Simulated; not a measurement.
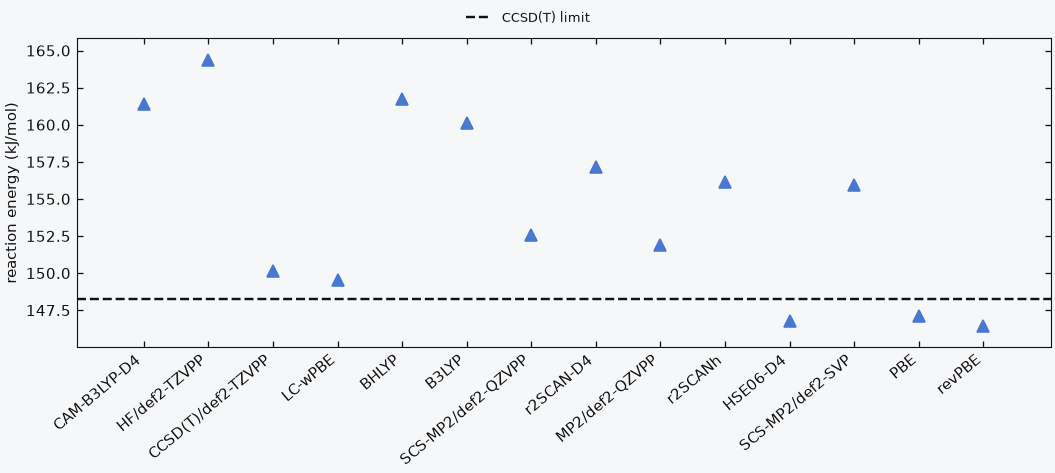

Electronic reaction energy of GaSiH₅O ([SiH3][O][GaH2]) + CH₆B₂Si (CB1B[SiH2]1) → GaB₂SiH₅ ([GaH2][B]1B[SiH2]1) + CH₆OSi (CO[SiH3]) (SMILES in brackets) at several levels (functionals in def2-TZVPP unless a basis is named), isolated molecules at PBE0-D4 triple-zeta geometries, minima by their frequencies, no zero-point or thermal terms. The line is frozen-core CCSD(T) at the basis limit (MP2 extrapolated from triple and quadruple zeta, plus CCSD(T) less MP2 in a smaller set). No dispersion term is added to LC-wPBE, BHLYP, B3LYP, r2SCANh, PBE and revPBE. The distance of CCSD(T)/def2-TZVPP, SCS-MP2/def2-QZVPP, MP2/def2-QZVPP and SCS-MP2/def2-SVP to the limit includes basis error.

Question: Which level comes closest to the line (CCSD(T) limit), and which misses most?

Answer: Closest PBE (147.1 kJ/mol), against 148.2 kJ/mol; farthest HF/def2-TZVPP (164.4 kJ/mol).

Question: Give the values.

Answer:
```csv
level,kJ/mol,less CCSD(T) limit
CAM-B3LYP-D4,161.4,13.1
HF/def2-TZVPP,164.4,16.2
CCSD(T)/def2-TZVPP,150.2,1.9
LC-wPBE,149.5,1.3
BHLYP,161.8,13.5
B3LYP,160.2,11.9
SCS-MP2/def2-QZVPP,152.6,4.4
r2SCAN-D4,157.2,8.9
MP2/def2-QZVPP,151.9,3.7
r2SCANh,156.2,7.9
HSE06-D4,146.8,−1.4
SCS-MP2/def2-SVP,156.0,7.7
PBE,147.1,−1.1
revPBE,146.4,−1.8
CCSD(T) limit,148.2,0.0
```

Known limits of this run: no scalar relativity up to krypton; outer-core shells are correlated without core-valence functions, which makes the correlated values less sure.
